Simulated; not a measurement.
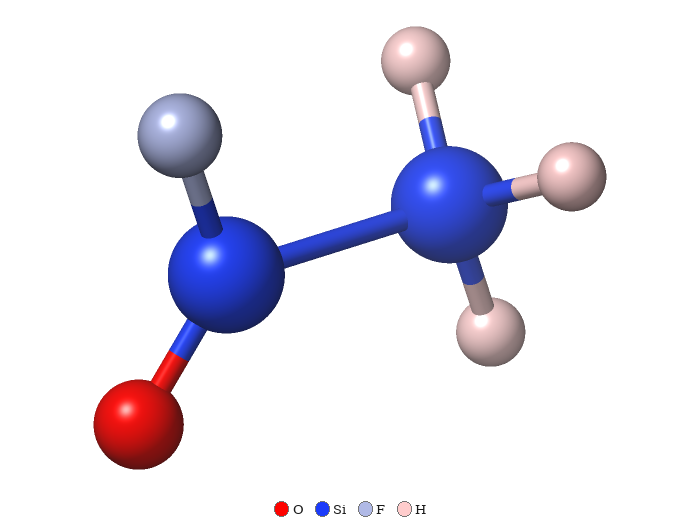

Computed geometry: PBE0-D4/def2-TZVP optimisation. No frequency run is at hand to confirm it as a minimum. Level of theory: RKS PBE0-D4/def2-TZVP.

Q: Give the dispersion correction at this level.

A: −12.0 kJ/mol.

Q: What is the dipole moment?

A: 4.15 D.

The PBE0-D4/def2-TZVP run behind this (7 atoms in its input) took 22 s on 2 threads of Arm Neoverse V2. The host was shared, and the program was a development build.
